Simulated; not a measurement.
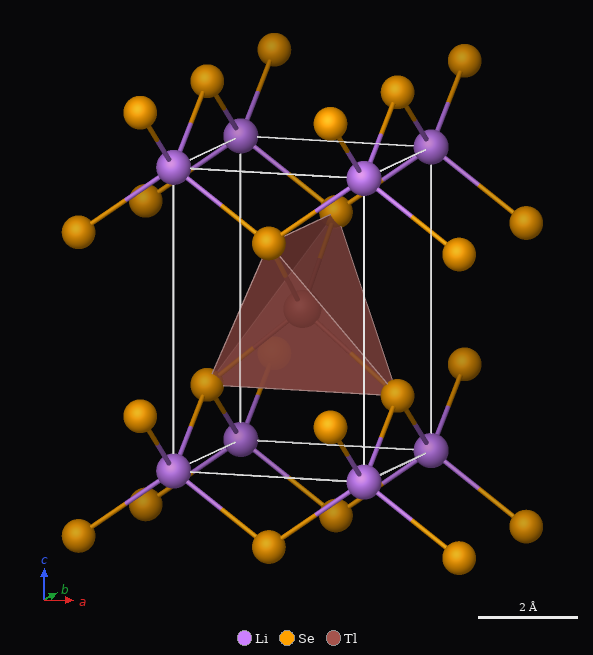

Drawn in the polyhedral manner and seen slightly off an axis. The conventional unit cell is outlined; an atom on or near a face, edge or corner is repeated at each equivalent position. A few atoms beyond the faces are included.

LiTlSe$_{2}$, space group P-4m2 (No. 115), a = 4.110 Å, b = 4.110 Å, c = 6.271 Å, α = 90.00°, β = 90.00°, γ = 90.00°. The structure comes from a structure type filled with these elements by a generator (whether the compound takes this form wasn't checked). The cell was then strained or its atoms displaced on purpose. It was run through an electronic-structure code as a DFT input.

This one geometry was computed with an electronic-structure code (DFT, plane waves, PAW) at three levels of theory: HSE06, r2SCAN and PBE. It was relaxed with r2SCAN and then strained.

Which level gives the highest pressure at this volume, and what does that say about its equilibrium volume?

Highest: PBE (2.5 GPa), which points to the largest equilibrium volume. Lowest, with the smallest volume: HSE06 (0.8 GPa) and r2SCAN (1.2 GPa). Levels within 0.5 GPa of each other can't be told apart.

How does the band gap change with the level of theory?

PBE: a gap of 0.51 eV, direct; r2SCAN: a gap of 0.80 eV, direct; HSE06: a gap of 1.28 eV, direct.

Collect the results in a table.

| level | cutoff (eV) | k-mesh of the run's cell | gap (eV) | pressure (GPa) |
| --- | --- | --- | --- | --- |
| HSE06 | 420 | 4×4×4 | 1.28 | 0.8 |
| r2SCAN | 500 | 6×6×4 | 0.80 | 1.2 |
| PBE | 420 | 6×6×4 | 0.51 | 2.5 |

Gaps are taken on the k-mesh, the band path or extra points of each run.

Wall-clock times with 4 atoms in the input: PBE single point, 3.2 s; r2SCAN single point, 6.5 s; HSE06 single point, 70 s. They ran on 4 threads (processor not recorded). Each time covers all that its run computed. The program was a development build.
